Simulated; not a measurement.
# Single-point calculation of NbBr

NbBr (Fm-3m, 2 atoms in the cell), computed with DFT, PBEsol, plane waves, PAW, no spin polarisation.

The structure is a generated one, with these elements put on the sites of a known structure type; it need not be a known phase. Figures and captions count atoms from 1; the log counts them from 0 in places.

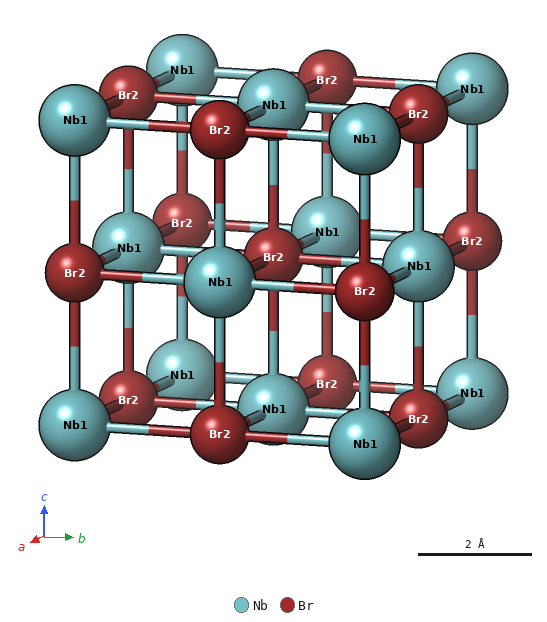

The structure (ball-and-stick view of the cell 4 times as large as that of the calculation, set on its symmetry axes, seen slightly off an axis; atoms are numbered from 1 in the order of the input). Near neighbours in the crystal (not all of them lie inside the picture): Nb has 6 Br at 2.75 Å; Br has 6 Nb at 2.75 Å.

**Input**
```yaml
crystal:
  lattice:
    - [0.0, 2.745322, 2.745322]
    - [2.745322, 0.0, 2.745322]
    - [2.745322, 2.745322, 0.0]
  atoms:
    - { symbol: Nb, position: [0.0, 0.0, 0.0] }
    - { symbol: Br, position: [0.5, 0.5, 0.5] }
  symmetry: { tolerance: 0.0003 }
kpoints:
  mp_grid: { grid: [6, 6, 6], shift: [0, 0, 0] }
magnetization:
  spin_polarized: false
scf:
  occupations: { method: fermi_dirac }
hamiltonian:
  pseudopotentials: { kind: paw }
  xc: pbesol
basis:
  ecutwfc: 500
output:
  forces: true
  stress: true
  eigenvalues: true
accuracy: low
```

Hardware: 1 thread of an x86-64 CPU, shared host.

Launch command:
```bash
dft run input.yaml --threads 1 --pin off --max-ram 2560MiB --backend cpu --events-out ev --progress --plain --runs-dir out
```

**What the program printed**
```
Engine: dft, x86_64-unknown-linux-gnu
Pseudopotentials: kind: paw
Pseudopotential: Nb, paw, valence charge 13, recommended cutoff 420 eV (normal), Nb.paw
Pseudopotential: Br, paw, valence charge 7, recommended cutoff 420 eV (normal), Br.paw
Functional definition: PBEsol
  exchange = pbesol_x
  correlation = pbesol_c
Crystal: 2 atoms, lattice volume = 41.382 Å³
Basis set: ecut = 500 eV, 1067 PW (Γ), exchange–correlation on 60×60×60 points (8 copies of the dense FFT grid, shifted against one another)
Bands: 14, of which v1, the nominal top of the filled ones, is band 10 counted from 1 (9 counted from 0)
Symmetry: 48 space group operations
Space group: Fm-3m (ITA 225), of the structure as read, at distance tolerance 1.0e-3 Å
k-points: 16 of 216
Non-local potential: Nb, projectors of the file, l = 0: 3, l = 1: 2, l = 2: 2, l = 3: 1
Non-local potential: Br, projectors of the file, l = 0: 2, l = 1: 2, l = 2: 2
PAW form: soft (Blöchl's): semilocal exchange-correlation on the pseudo side does not see the compensation charge
PAW frozen core: Nb, regenerated for the run's functional, and the local potential with it (the file was generated under x = pbe(κ = 0.804, μ = 0.2195149727645171), c = pbe(β = 0.06672455060314922))
PAW frozen core: Br, regenerated for the run's functional, and the local potential with it (the file was generated under x = pbe(κ = 0.804, μ = 0.2195149727645171), c = pbe(β = 0.06672455060314922))
PAW one-centre angular grid: Nb, 590 points (default); XC on 64 Gauss nodes
PAW one-centre angular grid: Br, 110 points (default); XC on 64 Gauss nodes
Initial density: superposition of atomic densities (neutral atoms: chi_scale 0, normalization atom), corrected by the library's trained network
Initial wavefunctions: pseudopotential atomic-orbital guess
Functional: x = pbesol(κ = 0.804, μ = 0.12345679012345678), c = pbesol(β = 0.046)
SCF iter   1: F=—  HF=-7230.120976 eV  |F-HF|=—  |Δ(HF+E_count)|=         —  Δρ=4.95e-3  dr2=1.50e-2  ethr=1.77e-3  ⟨swp⟩=6.1  Hψ=2885  notcnv=0
automatic band count: the SCF goes on with 18 bands, as 14 were too few: the levels above may hold too much charge
preconditioner: auto → Kerker (q_TF=auto, 2.417 Å⁻¹)  [metal: Δε(μ)=0.084 eV  Ē_g=11.438 eV  σ=0.100 eV  W_gap=0.21  n_scr=14 (ndim 8)  ℏωp=20.0 eV  f_vac=0.000  D(μ)=2.46/eV (n_scr^D=26)]
SCF iter   2: F=—  HF=-7230.116311 eV  |F-HF|=—  |Δ(HF+E_count)|=   4.66e-3  Δρ=2.98e-3  dr2=4.75e-3  ethr=7.52e-5  ⟨swp⟩=1.2  Hψ=429  notcnv=0  defer=1
SCF iter   3: F=—  HF=-7230.115081 eV  |F-HF|=—  |Δ(HF+E_count)|=   1.23e-3  Δρ=4.08e-4  dr2=3.01e-5  ethr=2.37e-5  ⟨swp⟩=2.1  Hψ=348  notcnv=0  defer=1
SCF iter   4: F=—  HF=-7230.115080 eV  |F-HF|=—  |Δ(HF+E_count)|=   8.93e-7  Δρ=1.50e-4  dr2=6.89e-6  ethr=1.50e-7  ⟨swp⟩=2.3  Hψ=422  notcnv=0  defer=1
SCF iter   5: F=—  HF=-7230.115081 eV  |F-HF|=—  |Δ(HF+E_count)|=   1.26e-6  Δρ=2.86e-5  dr2=3.82e-7  ethr=3.45e-8  ⟨swp⟩=1.0  Hψ=279  notcnv=0  defer=1
SCF iter   6: F=-7230.115081 eV  HF=-7230.115081 eV  |F-HF|=2.20e-9  |Δ(HF+E_count)|=   6.01e-8  Δρ=5.51e-6  dr2=8.43e-9  ethr=5.00e-10  ⟨swp⟩=8.3  Hψ=1361  notcnv=0
SCF 1 converged in 6 iterations: F = -7230.115081 eV  dr2 = 8.43e-9
  greatest PAW one-centre occupation: 0.997 electrons in one spin orbital (limit 2), on the Nb atom at site 0 (counted from 0), in its partial waves of l = 0
SCF converged after 6 iterations
Free energy (F): -7230.115081 eV
Harris-Foulkes:  -7230.115081 eV  (|F-HF|=2.20e-9)
Internal energy: -7230.028837 eV  (E = F + TS)
E sigma→0 (E₀):  -7230.071959 eV
Entropy (-TS):   -0.086244 eV (-43.122 meV/atom)
Fermi energy:    13.602341 eV
--- Per-component energies (eV) ---
  E_band       = -112.260596
  E_kinetic    = 526.643783
  E_local      = -1053.043780  (includes V_loc(G=0)·N_el)
  E_nonlocal   = 195.531216
  E_hartree    = 326.759157
  E_xc         = -433.586100
  E_vxc        = -313.547289  (∫ρ·V_xc dr)
  E_paw        = -5221.910703  (= ΣΔE_a)
  E_vpaw       = -121.363909  (= ΣTr[D̂ρ^β])
  E_aug_tail   = 0.000003  (compensation charges beyond the density's cutoff)
  E_ewald      = -1570.703392
  E_core_change = 0.280979  (= ΣΔE_core)
  E_smearing   = -0.086244  (= −TS)
  E_closure    = -0.000000  (closes the sum)
  Σ components = -7230.115081   (vs F -7230.115081, Δ=0.00e0)
--- Forces (eV/Å), atoms counted from 1 ---
  atom   1  Nb    -0.00000000     0.00000000     0.00000000
  atom   2  Br     0.00000000    -0.00000000     0.00000000
  max |Σ_I F_I| component: 1.02e-30 eV/Å
--- Stress (GPa, compression-positive) ---
       -8.169600       0.000000      -0.000000
        0.000000      -8.169600      -0.000000
       -0.000000      -0.000000      -8.169600
  P = ⅓ Tr σ = -8.1696 GPa (-81.696 kbar)
--- Band table (eV; the first three rows and the last of 16) ---
  k-point 0: bands = ["-41.9727", "-18.0870", "-18.0870", "-18.0870", "-5.2732", "8.2952", "8.2952", "8.2952", "11.9579", "11.9579", "11.9579", "12.3488", "12.3488", "12.9525", "20.4832", "24.2151", "24.2151", "24.2151"]
  k-point 1: bands = ["-41.9709", "-18.1195", "-18.0896", "-18.0896", "-5.0971", "7.0684", "7.7167", "7.7167", "12.2053", "12.3471", "12.3471", "13.3700", "13.3700", "14.3544", "20.6843", "22.8979", "22.8979", "23.0412"]
  k-point 2: bands = ["-41.9674", "-18.1834", "-18.0946", "-18.0946", "-4.7191", "5.4528", "6.9342", "6.9342", "12.8863", "13.2607", "13.2607", "15.3782", "15.3782", "15.7745", "19.8931", "20.2663", "20.2663", "24.6363"]
  k-point 15: bands = ["-41.9633", "-18.1698", "-18.1411", "-18.1310", "-4.6542", "6.1239", "6.5769", "6.7789", "11.7294", "13.8389", "13.8415", "14.4179", "14.5690", "16.8917", "19.9741", "20.8660", "21.7795", "24.9952"]
```

**Results in brief**

| quantity | value |
| --- | --- |
| outcome | converged |
| space group (tolerance 0.01 Å) | Fm-3m (225) |
| electrons treated | 20 |
| free energy | −7230.1151 eV |
| Fermi energy | 13.602 eV |
| pressure | −8.17 GPa |
| largest force (length of the vector) | under 0.001 eV/Å |
| wall time | 0.82 s |
| peak memory | 0.32 GiB |

**Remarks**

Settings chosen away from the usual ones: accuracy set to low; hamiltonian.xc set to pbesol (from r2scan). These settings are looser than, or depart from, a standard set-up, so the numbers are not reference values for this system. The input asks for low accuracy.
